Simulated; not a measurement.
Consider SrYPdC$_{6}$N$_{6}$.

Input file:

```
crystal:
  lattice:
    - [0.0, 5.8754483895, 5.8754483895]
    - [5.8754483895, 0.0, 5.8754483895]
    - [5.8754483895, 5.8754483895, 0.0]
  atoms:
    - { symbol: Sr, position: [0.25, 0.25, 0.25], spin: 0.32 }
    - { symbol: "Y", position: [0.0, 0.0, 0.0] }
    - { symbol: Pd, position: [0.5, 0.5, 0.5], spin: 1.3 }
    - { symbol: C, position: [0.7886552648, 0.2113447352, 0.2113447352] }
    - { symbol: C, position: [0.7886552648, 0.2113447352, 0.7886552648] }
    - { symbol: C, position: [0.7886552648, 0.7886552648, 0.2113447352] }
    - { symbol: C, position: [0.2113447352, 0.7886552648, 0.7886552648] }
    - { symbol: C, position: [0.2113447352, 0.7886552648, 0.2113447352] }
    - { symbol: C, position: [0.2113447352, 0.2113447352, 0.7886552648] }
    - { symbol: "N", position: [0.6891083318, 0.3108916682, 0.3108916682] }
    - { symbol: "N", position: [0.6891083318, 0.3108916682, 0.6891083318] }
    - { symbol: "N", position: [0.6891083318, 0.6891083318, 0.3108916682] }
    - { symbol: "N", position: [0.3108916682, 0.6891083318, 0.6891083318] }
    - { symbol: "N", position: [0.3108916682, 0.6891083318, 0.3108916682] }
    - { symbol: "N", position: [0.3108916682, 0.3108916682, 0.6891083318] }
basis:
  ecutwfc: 420
kpoints:
  mp_grid: { grid: [6, 6, 6] }
hamiltonian:
  xc: pbe
scf:
  occupations: { method: gaussian, width: 0.1 }
output:
  forces: true
  stress: true
  eigenvalues: true
  populations: true
  write_density: true
  write_potential: true
  elf: true
  volumetric_format: npy
magnetization:
  spin_polarized: true
relax:
  adjacent_minimum: "off"
  f_tol: 0.01
  max_steps: 80
  cell: { stress_tol: 0.05 }
```

Command:

```sh
dft run input.yaml --threads 1 --pin off --max-ram 2560MiB --backend cpu --events-out ev --progress --plain --runs-dir out
```

Below, planes, directions and counts refer to the conventional cell (a = 11.75 Å, b = 11.75 Å, c = 11.75 Å, α = 90.00°, β = 90.00°, γ = 90.00°).

The fields are those of the relaxed geometry.

Space group F-43m; a structure generated by program, which may or may not match a known phase; spin-polarised.

Theory: DFT PBE, scalar-relativistic, plane waves, PAW.

**What can the converged valence pseudo-density, electron localisation function and spin density tell about the bonding?**

C–N (1.17 Å): ρ is about 3.5 e/Å³ halfway; the ELF peaks at about 0.85 between the atoms.
Pd–N (2.22 Å): the density is about 0.49 e/Å³ at the midpoint; the ELF peaks at about 0.90 in the valence shell of N, 0.6 Å from its nucleus, and drops to about 0.10 between the two atoms.
Y–C (2.48 Å): ρ at the midpoint is about 0.35 e/Å³; the ELF peaks at about 0.95 in the valence shell of C, 0.7 Å from its nucleus, and is about 0.25 at the midpoint; no localised pair shows between them.
Sr–C (4.18 Å): ρ is about 0.02 e/Å³ halfway; the ELF is about 0.05 at the midpoint: no shared electron pair shows on this line.
The largest spin moments sit on Pd: +1.2 μB (×4) in one cell of 60 atoms, with smaller moments on Sr (up to +0.29 μB) and N (up to +0.05 μB): parallel main moments, as they must be, since the calculation's own cell holds one magnetic site. The cell of the calculation (15 atoms) carries 2.5 μB of net spin moment.

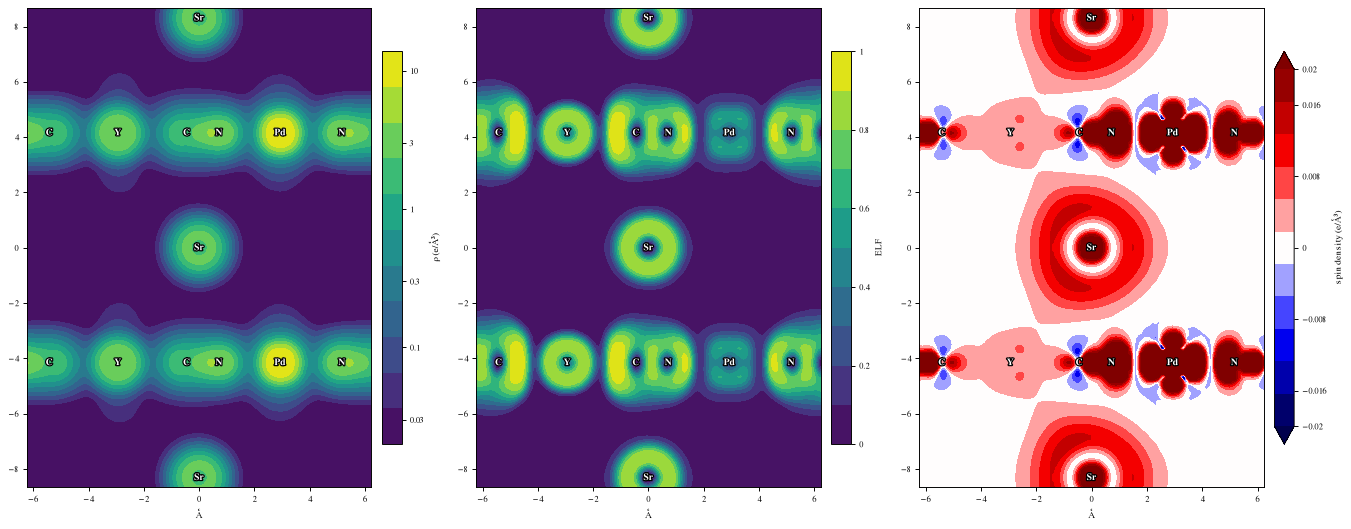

Computed valence pseudo-density, electron localisation function and spin density on the (011) plane of the conventional cell, in this order. 

In a PAW calculation such maps are meaningful between the atoms, not at the nuclei.

Cost: the PBE cell relaxation behind this (15 atoms in its input) needed 4.5 min on one thread of Arm Neoverse V2, with a peak memory of 1 GiB. The host was shared, and the program was a development build.
